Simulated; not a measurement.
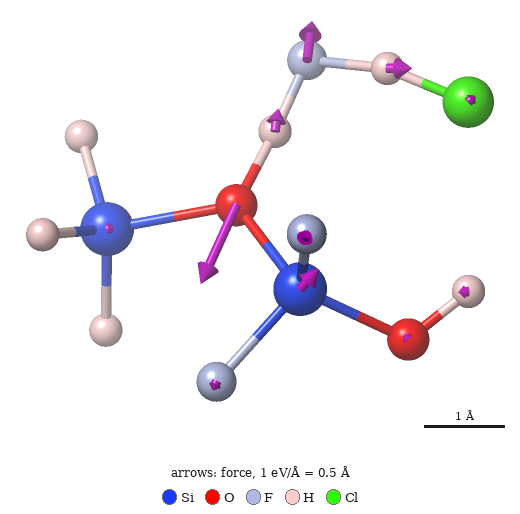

Starting geometry of Si₂H₆O₂ClF₃ (started from a transition state, displaced along its imaginary mode) with the computed forces as purple arrows. The picture is a ball-and-stick view, seen at a tilt.

Level of theory: RKS PBE0-D4/def2-TZVP.

Input
```yaml
crystal:
  periodic: [false, false, false]
  atoms:
    - {symbol: Si, position_ang: [-0.918410, 0.740585, 0.634888]}
    - {symbol: O, position_ang: [0.210306, -0.012204, -0.365089]}
    - {symbol: Si, position_ang: [0.258487, 0.317461, -2.055101]}
    - {symbol: F, position_ang: [-1.796437, 1.499825, -0.426021]}
    - {symbol: F, position_ang: [-0.161788, 1.834098, 1.481297]}
    - {symbol: O, position_ang: [-1.888580, -0.240564, 1.446823]}
    - {symbol: H, position_ang: [1.425817, -1.298225, 1.494020]}
    - {symbol: Cl, position_ang: [0.849667, -0.862338, 2.728943]}
    - {symbol: H, position_ang: [0.957245, -0.870021, -0.040432]}
    - {symbol: F, position_ang: [1.704992, -1.525856, 0.293883]}
    - {symbol: H, position_ang: [0.469863, 1.768869, -2.201131]}
    - {symbol: H, position_ang: [-1.025790, -0.119065, -2.634380]}
    - {symbol: H, position_ang: [1.399093, -0.486331, -2.527868]}
    - {symbol: H, position_ang: [-1.484464, -0.746233, 2.170168]}
basis:
  gaussian: {orbitals: def2-TZVP}
hamiltonian: {xc: pbe0, dispersion: d4}
relax: {f_tol: 0.005, max_steps: 200}
```

Command:
```bash
dft run in.yaml --threads 4 --pin off --events-out ev --progress --plain --max-ram 66560MiB --backend cuda --devices 0, --max-vram 37GiB
```

Q: Is this structure relaxed? If not, where do the atoms go?

A: It isn't relaxed: the largest force vector, on O2, is 2.32 eV/Å. The final displacements have little in common with the starting forces (cosine between the two patterns 0.27). Cl8 moves most after the best rigid fit: 0.78 Å. Largest moves by element: Cl 0.78 Å, H 0.74 Å, F 0.59 Å, O 0.48 Å, Si 0.25 Å. Near-neighbour distances that change, for instance: Si1–Cl8 3.175 → 4.130 Å, H7–F10 1.253 → 1.786 Å, O2–H9 1.183 → 1.634 Å, H7–Cl8 1.431 → 1.301 Å. Bonds break: O2–H9 (1.18 → 1.63 Å). Bond angles that change, for instance: Si1–O2–Si3 121.0° → 132.6°, O2–Si1–F4 100.9° → 107.6°, Si1–O6–H14 116.4° → 121.8°. Among other motions, groups turn about Si1–O2 by about 30°, O2–Si3 by about 20°. After 40 accepted moves (42 points after the start) the energy has fallen by 63.0 kJ/mol. The largest force component goes from 1.7 to 0.0049 eV/Å. The line search rejected the trial steps at points 6, 26 of the run, counted from 0. The forces were under the threshold at step 36 (counted from 0), but the run went on from there.

The PBE0-D4/def2-TZVP run behind this (14 atoms in its input) took 1.9 min (wall time) on one NVIDIA H100 GPU, with 4 threads of AMD EPYC 7R13. The host and GPU were shared, and the program was a development build.
